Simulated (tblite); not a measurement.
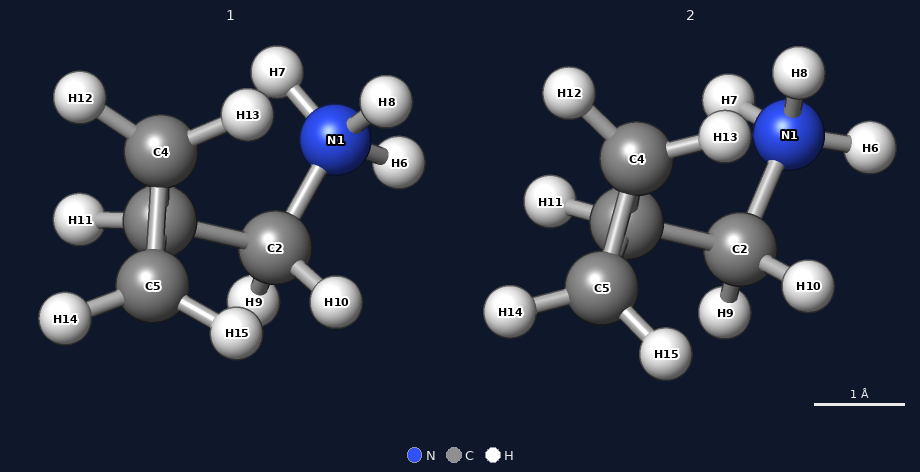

Two geometries of C₄H₁₀N (charge +1), drawn at one scale. One is the start of a relaxation, the other its converged end. The picture is a ball-and-stick view, seen from a free direction.

Computed with GFN2-xTB geometry optimisation, gas phase (tblite). 

### Which geometry has the lower energy?

Structure 2 is the relaxed one. An H atom moves most after the best rigid fit: 0.63 Å. Largest moves by element: H 0.63 Å, C 0.22 Å, N 0.14 Å. Among the contacts that change: C–N 1.436 → 1.506 Å, C–H 1.129 → 1.080 Å, C–C 1.472 → 1.506 Å, H–N 1.060 → 1.027 Å. Among the angles between lasting bonds that change: C–C–C 113.7° → 119.2°, C–C–H 113.7° → 118.7°, C–C–H 113.2° → 117.7°. Among other motions, torsion angles change about C–N by about 20°. After 83 geometry steps the energy has fallen by 46.3 kJ/mol. Cost: 0.21 s on 1 thread of Intel(R) Xeon(R) 6975P-C, on a shared host.
